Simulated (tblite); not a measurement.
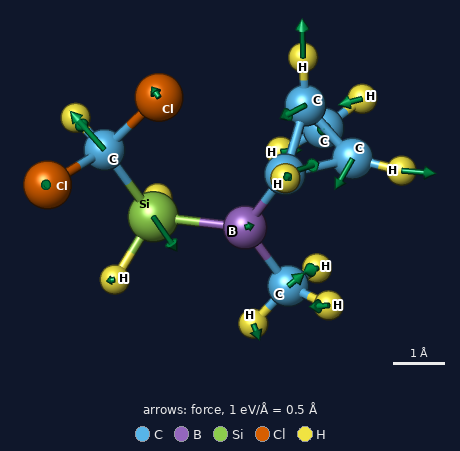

Starting geometry of C6H11BCl2Si with the computed forces as green arrows. The picture is a ball-and-stick view, seen at a tilt.

These are results of GFN2-xTB geometry optimisation, gas phase (tblite 0.8.0), not measurements. 

**What follows when this structure is relaxed?**

It isn't relaxed: the largest force vector, on a C atom, is 2.38 eV/Å. The final displacements have little in common with the starting forces (cosine between the two patterns 0.08). The atom that moves furthest after the best rigid fit is an H atom (2.08 Å). Largest moves by element: H 2.08 Å, Cl 1.59 Å, C 1.06 Å, Si 0.81 Å, B 0.25 Å. Some distances before and after: C–Si 1.850 → 1.948 Å, C–C 1.414 → 1.474 Å, C–H 1.136 → 1.088 Å, C–C 1.561 → 1.514 Å. Among the angles between lasting bonds that change: B–C–C 107.4° → 126.6°, B–Si–H 107.3° → 121.0°, B–C–H 120.5° → 111.7°. Among other motions, torsion angles change about C–Si by about 40°. After 229 geometry steps the energy has fallen by 26.7 kcal/mol. Cost: 5.2 s on 1 thread of Arm Neoverse N1, on a shared host.
